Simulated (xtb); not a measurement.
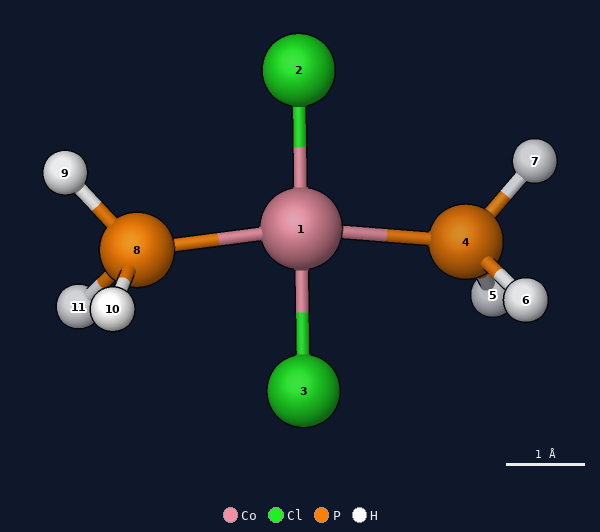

Figure 1. The structure as given in the input (ball-and-stick view, seen at a tilt; atoms are numbered from 1 in the order of the input). Sticks mark near contacts.

# Run report: CoP2H6Cl2, geometry relaxation (part 1 of 3)

System: CoP2H6Cl2 (CoCl2(PH3)2), multiplicity 2.
Method: GFN1-xTB (xtb 6.7.1).

The geometry comes from this level: GFN2-xTB.

Input (start.xyz):
```
11
Cl2CoH6P2
Co    -0.111340     0.000130     0.222190
Cl    -0.981490     0.001380     2.087130
Cl     0.785310    -0.001340    -1.684390
P     -0.019360     2.181380     0.018290
H     -0.620140     2.746000    -1.088310
H      1.219010     2.747200    -0.207130
H     -0.461880     3.114770     0.942120
P     -0.007140    -2.181220     0.026450
H     -0.454950    -3.114250     0.948130
H      1.238590    -2.738960    -0.178090
H     -0.586620    -2.755080    -1.086390
```

File xtb.inp:
```
$chrg 0
$spin 1
$end
```

Hardware: 1 thread of Intel Xeon @ 2.50GHz (Skylake/Cascade Lake), 189 GiB of memory available, shared host.

Launch command:
```bash
xtb start.xyz --input xtb.inp -o vtight --gfn 1 --parallel 1 > out.txt
```

The program's output:
```
* xtb version 6.7.1
   ID    Z sym.   atoms
    1   27 Co     1
    2   17 Cl     2, 3
    3   15 P      4, 8
    4    1 H      5-7, 9-11

           -------------------------------------------------
          |                Calculation Setup                |
           -------------------------------------------------

          program call               : xtb start.xyz --input xtb.inp -o vtight --gfn 1 --parallel 1
          coordinate file            : start.xyz
          omp threads                :                     1

           -------------------------------------------------
          |                 G F N 1 - x T B                 |
           -------------------------------------------------

      * Hamiltonian:
        H0-scaling (s, p, d)           1.850000    2.250000    2.000000
        zeta-weighting                 0.000000
      * Dispersion:
        s8                             2.400000
        a1                             0.630000
        a2                             5.000000
        s9                             0.000000
      * Repulsion:
        kExp                           1.500000
        rExp                           1.000000
      * Coulomb:
        alpha                          2.000000
        third order                    atomic
        anisotropic                    false
      * Halogen bond correction:
        rad-scale                      1.300000
        damping                        0.440000

          ...................................................
          :                      SETUP                      :
          :.................................................:
          :  # basis functions                  62          :
          :  # atomic orbitals                  57          :
          :  # shells                           27          :
          :  # electrons                        39          :
          :  # halogen bonds                     4          :
          :  max. iterations                   250          :
          :  Hamiltonian                  GFN1-xTB          :
          :  restarted?                      false          :
          :  GBSA solvation                  false          :
          :  PC potential                    false          :
          :  electronic temp.          300.0000000     K    :
          :  accuracy                    1.0000000          :
          :  -> integral cutoff          0.2500000E+02      :
          :  -> integral neglect         0.1000000E-07      :
          :  -> SCF convergence          0.1000000E-05 Eh   :
          :  -> wf. convergence          0.2000000E-04 e    :
          :  Broyden damping             0.4000000          :
          :  net charge                          0          :
          :  unpaired electrons                  1          :
          ...................................................

 iter      E             dE          RMSdq      gap      omega  full diag
   1    -20.4663121 -0.204663E+02  0.829E+00    2.89       0.0  T
   2    -20.4634276  0.288457E-02  0.467E+00    1.74       1.0  T
   3    -20.5304946 -0.670670E-01  0.428E+00    2.82       1.0  T
   4    -20.6791981 -0.148704E+00  0.249E-01    2.36       1.0  T
   5    -20.6802103 -0.101216E-02  0.119E-01    2.34       1.0  T
   6    -20.6802141 -0.380770E-05  0.681E-02    2.33       1.0  T
   7    -20.6802332 -0.191822E-04  0.151E-02    2.34       2.0  T
   8    -20.6802341 -0.851704E-06  0.187E-03    2.34      16.1  T
   9    -20.6802341 -0.135435E-07  0.613E-04    2.34      49.2  T
  10    -20.6802341 -0.807900E-08  0.300E-04    2.34     100.5  T
  11    -20.6802341 -0.623388E-09  0.447E-05    2.34     674.8  T
  12    -20.6802341 -0.535394E-11  0.197E-05    2.34    1531.8  T

   *** convergence criteria satisfied after 12 iterations ***

         #    Occupation            Energy/Eh            Energy/eV
      -------------------------------------------------------------
         1        2.0000           -0.9068443             -24.6765
       ...           ...                  ...                  ...
        14        2.0000           -0.4721965             -12.8491
        15        2.0000           -0.4713183             -12.8252
        16        2.0000           -0.4447233             -12.1015
        17        2.0000           -0.4152388             -11.2992
        18        1.9954           -0.4036468             -10.9838
        19        1.5743           -0.3988230             -10.8525
        20        1.4303           -0.3982716             -10.8375 (HOMO)
        21                         -0.3123627              -8.4998 (LUMO)
        22                         -0.2378279              -6.4716
        23                         -0.2040306              -5.5520
        24                         -0.1823783              -4.9628
        25                         -0.1759018              -4.7865
       ...                                ...                  ...
        57                          2.2804093              62.0531
      -------------------------------------------------------------
                  HL-Gap            0.0859089 Eh            2.3377 eV
             Fermi-level           -0.3769278 Eh          -10.2567 eV

 SCC (total)                   0 d,  0 h,  0 min,  0.046 sec
 SCC setup                      ...        0 min,  0.000 sec (  0.415%)
 Dispersion                     ...        0 min,  0.000 sec (  0.181%)
 classical contributions        ...        0 min,  0.000 sec (  0.093%)
 integral evaluation            ...        0 min,  0.011 sec ( 24.240%)
 iterations                     ...        0 min,  0.014 sec ( 30.471%)
 molecular gradient             ...        0 min,  0.020 sec ( 43.593%)
 printout                       ...        0 min,  0.000 sec (  0.946%)

         :::::::::::::::::::::::::::::::::::::::::::::::::::::
         ::                     SUMMARY                     ::
         :::::::::::::::::::::::::::::::::::::::::::::::::::::
         :: total energy             -20.601473308860 Eh    ::
         :: gradient norm              0.007484226288 Eh/a0 ::
         :: HOMO-LUMO gap              2.337700395000 eV    ::
         ::.................................................::
         :: SCC energy               -20.680234116762 Eh    ::
         :: -> electrostatic           0.017185941408 Eh    ::
         :: repulsion energy           0.084935172996 Eh    ::
         :: dispersion energy         -0.006174365094 Eh    ::
         :: halogen bond corr.         0.000000000000 Eh    ::
         :: add. restraining           0.000000000000 Eh    ::
         :: total charge               0.000000000000 e     ::
         :::::::::::::::::::::::::::::::::::::::::::::::::::::

      -----------------------------------------------------------
     |                   =====================                   |
     |                        A N C O P T                        |
     |                   =====================                   |
     |               Approximate Normal Coordinate               |
     |                Rational Function Optimizer                |
      -----------------------------------------------------------
      -----------------------------------------------------------
     |                   =====================                   |
     |                        A N C O P T                        |
     |                   =====================                   |
     |               Approximate Normal Coordinate               |
     |                Rational Function Optimizer                |
      -----------------------------------------------------------

          ...................................................
          :                      SETUP                      :
          :.................................................:
          :   optimization level         verytight          :
          :   max. optcycles                   220          :
          :   ANC micro-cycles                  20          :
          :   degrees of freedom                27          :
          :.................................................:
          :   RF solver                   davidson          :
          :   write xtbopt.log                true          :
          :   linear?                        false          :
          :   energy convergence         0.1000000E-06 Eh   :
          :   grad. convergence          0.2000000E-03 Eh/α :
          :   maxmium RF displ.          1.0000000          :
          :   Hlow (freq-cutoff)         0.1000000E-01      :
          :   Hmax (freq-cutoff)         5.0000000          :
          :   S6 in model hess.         20.0000000          :
          ...................................................

generating ANC from exact Hessian ...
Using Lindh-Hessian (1995)
 Shifting diagonal of input Hessian by    1.2709658573147473E-002
 Lowest  eigenvalues of input Hessian
    0.010000    0.000000    0.012210    0.012329    0.000000    0.000000
    0.000000    0.000000    0.000000    0.013176    0.013234    0.016987
    0.018580    0.019347    0.020632    0.021888    0.025837    0.027101
 Highest eigenvalues
    0.688521    0.703026    0.741238    0.741309    0.746144    0.746652

........................................................................
.............................. CYCLE    1 ..............................
........................................................................

 iter      E             dE          RMSdq      gap      omega  full diag
   1    -20.6802341 -0.206802E+02  0.150E-06    2.34       0.0  T
   2    -20.6802341  0.355271E-14  0.838E-07    2.34   35990.6  T
   3    -20.6802341  0.142109E-13  0.295E-07    2.34  100000.0  T
     SCC iter.                  ...        0 min,  0.003 sec
     gradient                   ...        0 min,  0.017 sec
 * total energy  :   -20.6014733 Eh     change       -0.2721379E-11 Eh
   gradient norm :     0.0074844 Eh/α   predicted     0.0000000E+00 (-100.00%)
   displ. norm   :     0.0843215 α      lambda       -0.3310892E-03
   maximum displ.:     0.0654405 α      in ANC's #4, #19, #16, ...

........................................................................
.............................. CYCLE    2 ..............................
........................................................................

 iter      E             dE          RMSdq      gap      omega  full diag
   1    -20.6806316 -0.206806E+02  0.435E-02    2.33       0.0  T
   2    -20.6806400 -0.834161E-05  0.147E-02    2.33       2.0  T
   3    -20.6806404 -0.424615E-06  0.885E-03    2.33       3.4  T
   4    -20.6806414 -0.999165E-06  0.426E-03    2.33       7.1  T
   5    -20.6806415 -0.885996E-07  0.144E-03    2.33      21.0  T
   6    -20.6806415 -0.109575E-07  0.312E-04    2.33      96.6  T
   7    -20.6806415 -0.809425E-09  0.169E-05    2.33    1780.9  T
   8    -20.6806415 -0.278533E-11  0.109E-05    2.33    2754.2  T
     SCC iter.                  ...        0 min,  0.008 sec
     gradient                   ...        0 min,  0.013 sec
 * total energy  :   -20.6016499 Eh     change       -0.1766321E-03 Eh
   gradient norm :     0.0019331 Eh/α   predicted    -0.1667217E-03 (  -5.61%)
   displ. norm   :     0.1012416 α      lambda       -0.6737160E-04
   maximum displ.:     0.0831804 α      in ANC's #4, #10, #12, ...

........................................................................
.............................. CYCLE    3 ..............................
........................................................................

 iter      E             dE          RMSdq      gap      omega  full diag
   1    -20.6817251 -0.206817E+02  0.106E-02    2.33       0.0  T
   2    -20.6817255 -0.417656E-06  0.508E-03    2.33       5.9  T
   3    -20.6817256 -0.799964E-07  0.307E-03    2.33       9.8  T
   4    -20.6817256 -0.174802E-07  0.775E-04    2.33      38.9  T
   5    -20.6817256  0.293468E-09  0.288E-04    2.33     104.8  T
   6    -20.6817256 -0.821025E-09  0.702E-05    2.33     429.7  T
   7    -20.6817256 -0.321663E-10  0.340E-06    2.33    8860.8  T
     SCC iter.                  ...        0 min,  0.006 sec
     gradient                   ...        0 min,  0.016 sec
 * total energy  :   -20.6017098 Eh     change       -0.5984928E-04 Eh
   gradient norm :     0.0021155 Eh/α   predicted    -0.3384081E-04 ( -43.46%)
   displ. norm   :     0.0704839 α      lambda       -0.4820624E-04
   maximum displ.:     0.0685507 α      in ANC's #4, #12, #10, ...

........................................................................
.............................. CYCLE    4 ..............................
........................................................................
```

The xtb run behind this (11 atoms in its input) took 0.58 s of wall time on one thread of Intel Xeon at 2.5 GHz (Skylake/Cascade Lake). The machine was shared with other jobs, which can slow a run.
